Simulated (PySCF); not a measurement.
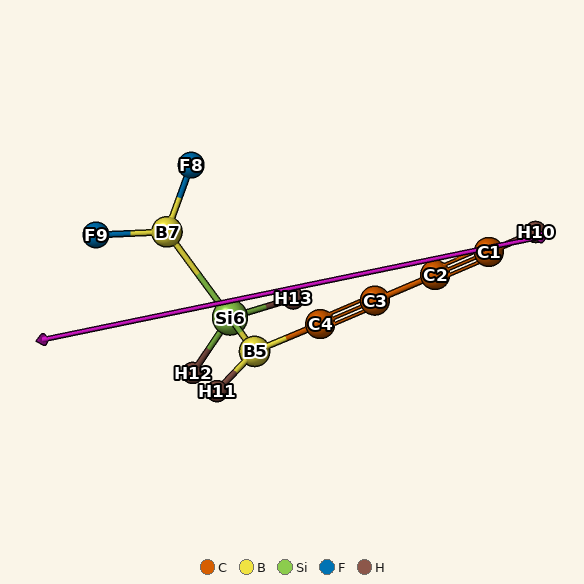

The double arrow shows the direction of the transition dipole to excited singlet state 7 (its length means nothing). The computed structure is the end point of a GFN2-xTB optimisation. No frequency run is at hand to confirm it as a minimum. Properties computed with TDDFT CAM-B3LYP/def2-SVPD, vertical, gas phase, core orbitals frozen in the response (PySCF 2.14.0).

How is the transition polarised?

Close to the long direction C1···F9.

Give its energy, strength and character.

5.99 eV (207 nm), oscillator strength 0.46, of mixed character, with the largest part HOMO → LUMO+1 (weight 0.27); transition dipole 4.48 D.

The geometry is semi-empirical. Around B, Si such bond lengths and angles can be off by a tenth of an ångström or more and by several degrees, and values that hang on the shape move with them.

The TDDFT CAM-B3LYP/def2-SVPD run behind this (13 atoms in its input) took 1.7 min on one thread of Arm Neoverse N1, with a peak memory of 1 GiB. The host was shared, so the time is rough.
